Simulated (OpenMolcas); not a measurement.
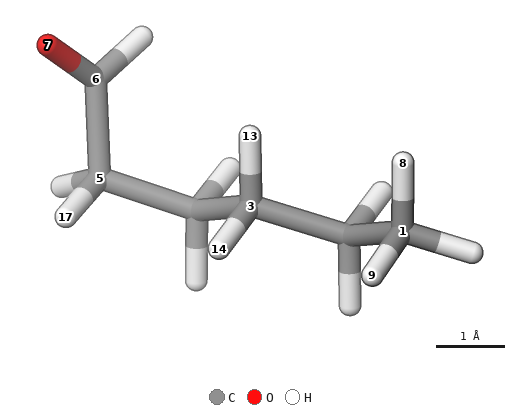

Figure 1. The structure as given in the input (stick view, seen at a tilt; atoms are numbered from 1 in the order of the input).

## C₆H₁₂O: single-point calculation (part 1 of 2)

System: C₆H₁₂O (hexanal), SMILES CCCCCC=O.
Method: FNO-MP2/ANO-RCC-VDZ, RHF, DKH2 (OpenMolcas 26.06).

The geometry comes from this level: GFN2-xTB.

**The program's output**
```
--- Start Module: gateway ---

                                              &GATEWAY

                       available to each process: 1.9 GB of memory, 1 thread

++    Symmetry information:
      ---------------------

                    Character Table for C1

                             E
                    a        1  x, y, xy, Rz, z, xz, Ry, yz, Rx, I
--

++    Basis set information:
      ----------------------

      Basis set label: C.ANO-RCC...3S2P.

      Electronic valence basis set:
      ------------------
      Associated Effective Charge   6.000000 au
      Associated Actual Charge      6.000000 au
      Nuclear Model: Point charge

      Shell  nPrim  nBasis  Cartesian Spherical Contaminant
         s      14       3        X
         p       9       2        X

      Basis set label: O.ANO-RCC...3S2P.

      Electronic valence basis set:
      ------------------
      Associated Effective Charge   8.000000 au
      Associated Actual Charge      8.000000 au
      Nuclear Model: Point charge

      Shell  nPrim  nBasis  Cartesian Spherical Contaminant
         s      14       3        X
         p       9       2        X

      Basis set label: H.ANO-RCC...2S.

      Electronic valence basis set:
      ------------------
      Associated Effective Charge   1.000000 au
      Associated Actual Charge      1.000000 au
      Nuclear Model: Point charge

      Shell  nPrim  nBasis  Cartesian Spherical Contaminant
         s       8       2        X
--

++    Molecular structure info:
      -------------------------

                    ************************************************
                    **** Cartesian Coordinates / bohr, angstrom ****
                    ************************************************

     Center  Label                x              y              z                     x              y              z
        1      C1               5.068321      -1.454428      -0.865646              2.682040      -0.769650      -0.458080
        2      C2               2.262248      -2.021837      -1.170723              1.197130      -1.069910      -0.619520
        3      C3               0.627918      -0.184570       0.338431              0.332280      -0.097670       0.179090
        4      C4              -2.187018      -0.755380       0.055180             -1.157320      -0.399730       0.029200
        5      C5              -3.804567       1.135461       1.522118             -2.013290       0.600860       0.805470
        6      C6              -3.605465       3.751087       0.450303             -1.907930       1.984990       0.238290
        7      O7              -3.419856       5.661941       1.650921             -1.809710       2.996170       0.873630
        8      H8               5.491355       0.451682      -1.508077              2.905900       0.239020      -0.798040
        9      H9               5.624619      -1.608251       1.107172              2.976420      -0.851050       0.585890
       10      H10              6.197111      -2.775006      -1.963029              3.279370      -1.468470      -1.038790
       11      H11              1.752608      -1.905468      -3.167994              0.927440      -1.008330      -1.676430
       12      H12              1.878992      -3.950076      -0.540103              0.994320      -2.090290      -0.285810
       13      H13              0.999514       1.745294      -0.296309              0.528920       0.923570      -0.156800
       14      H14              1.147574      -0.291301       2.333453              0.607270      -0.154150       1.234810
       15      H15             -2.704538      -0.692566      -1.943168             -1.431180      -0.366490      -1.028280
       16      H16             -2.573977      -2.661755       0.743229             -1.362090      -1.408540       0.393300
       17      H17             -3.284665       1.167567       3.517423             -1.738170       0.617850       1.861340
       18      H18             -5.795148       0.591201       1.382354             -3.066660       0.312850       0.731510
       19      H19             -3.675026       3.796403      -1.645555             -1.944740       2.008970      -0.870790

                    *************************************************
                    **** InterNuclear Distances / bohr, angstrom ****
                    *************************************************

     Atom centers         bohr        angstrom
   10 H10       1 C1      2.054834        1.087371
    8 H8        1 C1      2.055464        1.087705
    9 H9        1 C1      2.055514        1.087731
   17 H17       5 C5      2.062176        1.091257
   16 H16       4 C4      2.063350        1.091878
   14 H14       3 C3      2.064351        1.092408
   11 H11       2 C2      2.064549        1.092512
   12 H12       2 C2      2.064624        1.092552
   15 H15       4 C4      2.065228        1.092872
   13 H13       3 C3      2.065273        1.092895
   18 H18       5 C5      2.068373        1.094536
   19 H19       6 C6      2.097501        1.109950
    7 O7        6 C6      2.264353        1.198244
    6 C6        5 C5      2.833713        1.499537
    2 C2        1 C1      2.879075        1.523541
    3 C3        2 C2      2.885157        1.526759
    4 C4        3 C3      2.886160        1.527290
    5 C5        4 C4      2.888538        1.528548
   14 H14      13 H13     3.329458        1.761873
    9 H9        8 H8      3.331758        1.763090
   12 H12      11 H11     3.331997        1.763217
   16 H16      15 H15     3.333389        1.763953
   10 H10       9 H9      3.333946        1.764248
   10 H10       8 H8      3.334155        1.764359
   18 H18      17 H17     3.345630        1.770431
   19 H19       7 O7      3.796327        2.008930
   18 H18       6 C6      3.955795        2.093316
   17 H17       6 C6      4.023023        2.128892
   11 H11       1 C1      4.061797        2.149411
   12 H12       1 C1      4.062764        2.149922
   12 H12       3 C3      4.063994        2.150573
   14 H14       2 C2      4.064050        2.150602
   11 H11       3 C3      4.064656        2.150923
   14 H14       4 C4      4.065144        2.151182
   13 H13       4 C4      4.065821        2.151540
   16 H16       5 C5      4.066923        2.152123
   13 H13       2 C2      4.068215        2.152807
   16 H16       3 C3      4.068469        2.152941
   15 H15       5 C5      4.069391        2.153429
   15 H15       3 C3      4.070506        2.154019
   18 H18       4 C4      4.073484        2.155595
    8 H8        2 C2      4.081573        2.159875
    9 H9        2 C2      4.082327        2.160274
   10 H10       2 C2      4.083890        2.161102
   17 H17       4 C4      4.109706        2.174763
   19 H19       5 C5      4.139027        2.190279
    7 O7        5 C5      4.544625        2.404912
   19 H19      15 H15     4.602310        2.435438
   18 H18      16 H16     4.622352        2.446043
   11 H11      10 H10     4.686326        2.479897
   16 H16      14 H14     4.690182        2.481937
   12 H12      10 H10     4.695919        2.484973
   13 H13      11 H11     4.705506        2.490046
   14 H14      12 H12     4.709450        2.492134
   12 H12       9 H9      4.714591        2.494854
   18 H18      15 H15     4.717946        2.496629
   11 H11       8 H8      4.721198        2.498350
   15 H15      13 H13     4.730254        2.503143
    6 C6        4 C4      4.740925        2.508789
    3 C3        1 C1      4.772789        2.525651
    5 C5        3 C3      4.773941        2.526261
   15 H15      11 H11     4.778857        2.528862
   17 H17      16 H16     4.781729        2.530382
    4 C4        2 C2      4.785678        2.532472
   16 H16      12 H12     4.809953        2.545318
   17 H17      14 H14     4.814024        2.547472
   14 H14       9 H9      4.825148        2.553358
   13 H13       8 H8      4.828918        2.555353
   17 H17       7 O7      4.868418        2.576256
   19 H19      18 H18     4.892491        2.588995
   13 H13       6 C6      5.078038        2.687182
   19 H19       4 C4      5.081870        2.689210
   15 H15       6 C6      5.127029        2.713107
   13 H13       5 C5      5.172791        2.737323
   14 H14       1 C1      5.192240        2.747615
   15 H15       2 C2      5.199288        2.751345
   12 H12       4 C4      5.205082        2.754411
   13 H13       1 C1      5.207452        2.755665
   14 H14       5 C5      5.217050        2.760744
   11 H11       4 C4      5.218448        2.761484
   17 H17       3 C3      5.219442        2.762010
   16 H16       2 C2      5.240399        2.773100
    8 H8        3 C3      5.240938        2.773385
    9 H9        3 C3      5.252128        2.779306
   19 H19      13 H13     5.280041        2.794077
   18 H18       7 O7      5.605938        2.966535
--

            Nuclear Potential Energy            298.52462257 au

--- Stop Module: gateway /rc=_RC_ALL_IS_WELL_ ---

--- Start Module: seward ---

                                              &SEWARD

                       available to each process: 1.9 GB of memory, 1 thread

               SEWARD will generate:
                  Multipole Moment integrals up to order  2
                  Kinetic Energy integrals
                  Nuclear Attraction integrals (point charge)
                  One-Electron Hamiltonian integrals
                  Velocity integrals
                  Relativistic Douglas-Kroll-Hess integrals:
                    - Parametrization         : EXP
                    - DKH order of Hamiltonian: 2
                    - DKH order of Properties : 0
                         - multipole moment operators
                         - electric potential operators
                         - contact operators
                  Orbital angular momentum around ( -0.6920   0.8995   0.2834 )
                  Velocity quadrupole around ( -0.6920   0.8995   0.2834 )
                  Atomic mean-field integrals
                  RI decomposed two-electron repulsion integrals stored Cholesky style
                   - acCD auxiliary basis
                   - CD Threshold:   1.00E-04

                   Integrals are discarded if absolute value <: 1.00E-14
                   Integral cutoff threshold is set to       <: 1.00E-16

            Nuclear Potential Energy            298.52462257 au

      Basis set specifications :
      Symmetry species         a
      Basis functions           87

--- Stop Module: seward /rc=_RC_ALL_IS_WELL_ ---
--- Module seward spent 1 second ---

--- Start Module: scf ---

                                                &SCF

                       available to each process: 1.9 GB of memory, 1 thread

++    Input section:
      --------------

      Header of the integral files:

      Cartesian coordinates in angstrom:
      -----------------------------------------------------
      No.  Label        X            Y            Z
      -----------------------------------------------------
       1   C1         2.68204000  -0.76965000  -0.45808000
       2   C2         1.19713000  -1.06991000  -0.61952000
       3   C3         0.33228000  -0.09767000   0.17909000
       4   C4        -1.15732000  -0.39973000   0.02920000
       5   C5        -2.01329000   0.60086000   0.80547000
       6   C6        -1.90793000   1.98499000   0.23829000
       7   O7        -1.80971000   2.99617000   0.87363000
       8   H8         2.90590000   0.23902000  -0.79804000
       9   H9         2.97642000  -0.85105000   0.58589000
      10   H10        3.27937000  -1.46847000  -1.03879000
      11   H11        0.92744000  -1.00833000  -1.67643000
      12   H12        0.99432000  -2.09029000  -0.28581000
      13   H13        0.52892000   0.92357000  -0.15680000
      14   H14        0.60727000  -0.15415000   1.23481000
      15   H15       -1.43118000  -0.36649000  -1.02828000
      16   H16       -1.36209000  -1.40854000   0.39330000
      17   H17       -1.73817000   0.61785000   1.86134000
      18   H18       -3.06666000   0.31285000   0.73151000
      19   H19       -1.94474000   2.00897000  -0.87079000
      -----------------------------------------------------
      Nuclear repulsion energy =  298.52462257
--

++    Orbital specifications:
      -----------------------

      Symmetry species               1
                                     a
      Frozen orbitals                0
      Occupied orbitals             28
      Secondary orbitals            59
      Deleted orbitals               0
      Total number of orbitals      87
      Number of basis functions     87
--

      Molecular charge                           0.000

++    Optimization specifications:
      ----------------------------

      SCF Algorithm: LK-RI/DF
      LK screening threshold:                     4.50E-02
      Local-Exchange (LK) algorithm.
       - the density matrix is decomposed
      The actual AO density is used
      Number of density matrices in core                 5
      Maximum number of NDDO SCF iterations            400
      Maximum number of HF SCF iterations              400
      Threshold for SCF energy change             1.00E-09
      Threshold for density matrix                1.00E-04
      Threshold for Fock matrix                   1.50E-04
      Threshold for linear dependence             1.00E-09
      Threshold at which DIIS is turned on        1.50E-01
      Maximum depth in the DIIS procedure                5
      Maximum depth in the BFGS Hessian update          30
      Threshold at which QNR/C2DIIS is turned on  7.50E-02
      Threshold for Norm(delta) (QNR/C2DIIS)      1.00E-03
      All orbitals punched on: SCFORB
--

      Input vectors read from INPORB
      Orbital file label: *Guess orbitals

++ Convergence information
                                   SCF        iterations: Energy and convergence statistics
```

Time and hardware: the OpenMolcas run behind this (19 atoms in its input) needed 5.1 s (wall time) on one thread of Arm Neoverse V1. Command: `pymolcas job.inp > job.log`. The host was shared with other jobs.
